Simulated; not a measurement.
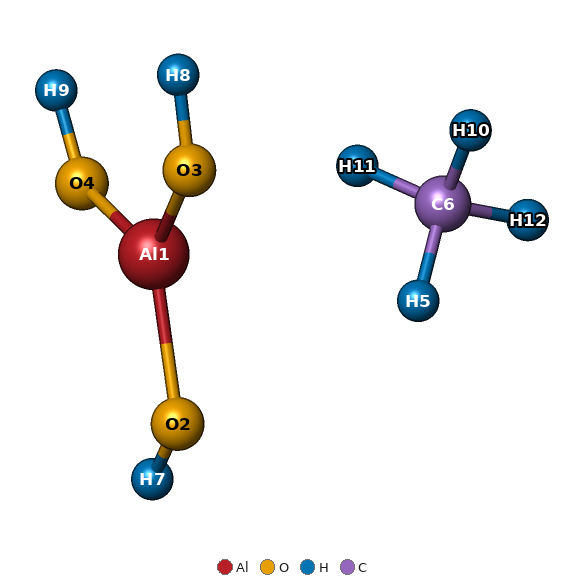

Harmonic vibrations computed with RKS PBE0-D4/def2-TZVP at a stationary point of the same level.

How many imaginary frequencies does it have?

Answer. A minimum: no imaginary frequency, and the lowest mode lies at 68 cm⁻¹.

List the wavenumbers.

Answer. 30 modes: 68, 75, 85, 94, 98, 195, 205, 229, 238, 277, 304, 334, 572, 631, 658, 721, 917, 953, 1316, 1334, 1341, 1557, 1562, 3026, 3133, 3152, 3179, 3968, 3979, 3987 cm⁻¹.

Time and hardware: the PBE0-D4/def2-TZVP vibrational analysis behind this (12 atoms in its input) took 81 s on 8 threads of Intel Xeon at 2.6 GHz. The host was shared, so the time is rough. The program was a development build.
